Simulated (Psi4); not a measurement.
# CCSD/6-31G(d) (density fitting, density fitting for correlation, Cartesian functions) run of CHP (methylidynephosphane)

What is the energy difference between two shapes of CHP (methylidynephosphane) at CCSD/6-31G* (density fitting, density fitting for correlation, Cartesian functions)? 

The results are computed with Psi4 1.11.

8 further runs of the same task are left out: 3 that didn't finish, 5 set aside as unsound or not needed.

## (1) The molecule

CHP: 3 atoms, total charge 0, spin state singlet. As SMILES, `C#P`. The coordinates come from a GFN2-xTB relaxation.

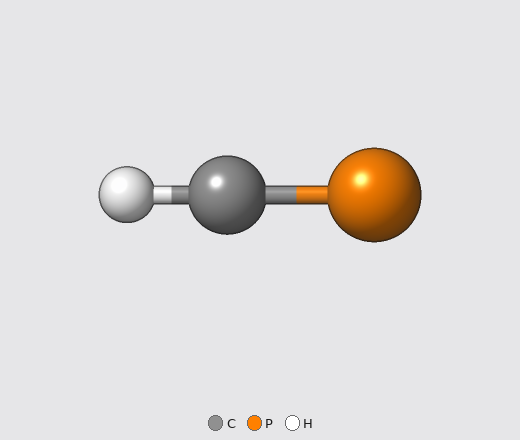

The structure, seen from a chosen angle (carbon grey, phosphorus orange, hydrogen white).

## (2) A single-point energy at CCSD/6-31G(d) (density fitting, density fitting for correlation, Cartesian functions)

The input, chp.xyz:

```xyz
3
CHP
C     -0.137100     0.059840    -0.066440
P      1.149220    -0.512680     0.574210
H     -1.012120     0.452840    -0.507770
```

The input, calc.py:

```python
import psi4

psi4.set_memory('1600 MB')
psi4.set_num_threads(1)
psi4.core.set_output_file('chp.out', False)

with open('chp.xyz') as f:
    atoms = ''.join(f.readlines()[2:])
molecule = psi4.geometry('0 1\n' + atoms + 'symmetry c1\nno_reorient\nno_com')

psi4.set_options({
    'basis': '6-31G*',
    'scf_type': 'df',
    'freeze_core': True,
    'cc_type': 'df',
})

e_tot, wfn = psi4.energy("ccsd", molecule=molecule, return_wfn=True)
print('E =', round(e_tot, 9))
```

On the command line:

```console
python calc.py
```

chp.out:

```text
[...]
  Running in c1 symmetry.
[...]
  Nuclear repulsion =   36.845191637469384
[...]
  Multiplicity = 1
[...]
  Nalpha       = 11
  Nbeta        = 11
[...]
    Number of basis functions: 36
[...]
   @DF-RHF iter   1:  -379.07847647668819   -6.94165e-01   5.42302e-03 DIIS/ADIIS
[...]
   @DF-RHF iter  10:  -379.10371640471391   -1.02318e-12   4.86694e-09 DIIS
[...]
    Orbital Energies [Eh]
    ---------------------
    Doubly Occupied:
       1A    -79.943917     2A    -11.282974     3A     -7.496146
       4A     -5.388969     5A     -5.388085     6A     -5.388085
       7A     -0.966478     8A     -0.733671     9A     -0.490313
      10A     -0.378782    11A     -0.378782
[...]
  @DF-RHF Final Energy:  -379.10371640471391
   => Energetics <=
    Nuclear Repulsion Energy =             36.8451916374693837
    One-Electron Energy =                -596.2254107693058813
    Two-Electron Energy =                 180.2765027271225904
    Total Energy =                       -379.1037164047139072
[...]
 Multipole Moments:
 ------------------------------------------------------------------------------------
     Multipole            Electronic (a.u.)      Nuclear  (a.u.)        Total (a.u.)
 ------------------------------------------------------------------------------------
 L = 1.  Multiply by 2.5417464519 to convert [e a0] to [Debye]
 Dipole X            :        -29.3393467           29.1085476           -0.2307992
 Dipole Y            :         13.1027500          -12.9981410            0.1046090
 Dipole Z            :        -14.6815166           14.5636279           -0.1178887
 Magnitude           :                                                    0.2794800
[...]
      * MP2 total energy:                  -379.344785376417
[...]
      * CCSD total energy:                 -379.359270172113
[...]
```

On the terminal:

```text
E = -379.359270172
```

Wall time 1.2 s (1 thread of INTEL XEON PLATINUM 8581C at 2.30GHz (Emerald Rapids), shared host); peak memory 0.2 GiB.

## (3) The distorted shape at the same level

The input, input.dat:

```
memory 1.6 GB

molecule m {
  0 1
  C      0.033719    -0.150612    -0.139010
  P      1.217173    -0.597197     0.743090
  H     -0.926641     0.661828    -0.232625
  symmetry c1
  no_reorient
  no_com
}

set {
  basis       6-31G*
  reference   rhf
  scf_type    df
  freeze_core true
  cc_type     df
}

result, w = energy("ccsd", return_wfn=True)
print_variables()
```

On the command line:

```console
psi4 input.dat output.dat -n 1
```

output.dat:

```text
[...]
  Running in c1 symmetry.
[...]
  Nuclear repulsion =   36.372772123598551
[...]
  Multiplicity = 1
[...]
  Nalpha       = 11
  Nbeta        = 11
[...]
    Number of basis functions: 36
[...]
   @DF-RHF iter   1:  -379.04705680496403   -7.39274e-01   4.98999e-03 DIIS/ADIIS
[...]
   @DF-RHF iter  13:  -379.06849247873032   -4.54747e-13   3.46281e-09 DIIS
[...]
    Orbital Energies [Eh]
    ---------------------
    Doubly Occupied:
       1A    -79.945760     2A    -11.294174     3A     -7.499041
       4A     -5.391930     5A     -5.390728     6A     -5.390526
       7A     -0.961432     8A     -0.663318     9A     -0.484688
      10A     -0.380444    11A     -0.378346
[...]
  @DF-RHF Final Energy:  -379.06849247873032
   => Energetics <=
    Nuclear Repulsion Energy =             36.3727721235985513
    One-Electron Energy =                -595.3217555024605190
    Two-Electron Energy =                 179.8804909001316332
    Total Energy =                       -379.0684924787303203
[...]
 Multipole Moments:
 ------------------------------------------------------------------------------------
     Multipole            Electronic (a.u.)      Nuclear  (a.u.)        Total (a.u.)
 ------------------------------------------------------------------------------------
 L = 1.  Multiply by 2.5417464519 to convert [e a0] to [Debye]
 Dipole X            :        -33.3518062           33.1330746           -0.2187316
 Dipole Y            :         17.7134176          -17.3851005            0.3283170
 Dipole Z            :        -18.8710438           19.0478063            0.1767625
 Magnitude           :                                                    0.4322969
[...]
      * MP2 total energy:                  -379.315919238025
[...]
      * CCSD total energy:                 -379.331251951670
[...]
```

Wall time 1.2 s (1 thread of INTEL XEON PLATINUM 8581C at 2.30GHz (Emerald Rapids), shared host); peak memory 0.2 GiB.

## (4) Results

At CCSD/6-31G* (density fitting, density fitting for correlation, Cartesian functions), 6 core orbitals frozen:

| quantity | value |
| --- | --- |
| first shape: total energy | -379.35927 Eh |
| first shape: HOMO energy (Hartree–Fock orbitals) | -10.31 eV |
| first shape: LUMO energy (Hartree–Fock orbitals) | 2.45 eV |
| first shape: HOMO–LUMO gap (Hartree–Fock orbitals) | 12.76 eV |
| first shape: correlation energy (6 core orbitals frozen) | -255.6 mEh |
| first shape: T1 diagnostic | 0.017 |
| distorted shape: total energy | -379.33125 Eh |
| distorted shape: HOMO energy (Hartree–Fock orbitals) | -10.30 eV |
| distorted shape: LUMO energy (Hartree–Fock orbitals) | 1.70 eV |
| distorted shape: HOMO–LUMO gap (Hartree–Fock orbitals) | 12.00 eV |
| distorted shape: correlation energy (6 core orbitals frozen) | -262.8 mEh |
| distorted shape: T1 diagnostic | 0.019 |
| energy change with the atoms displaced | 0.762 eV |

What this shows: With the atoms displaced the energy rises by 0.76 eV (73.6 kJ/mol). The first shape isn't relaxed at this level, so the change isn't measured from a minimum.
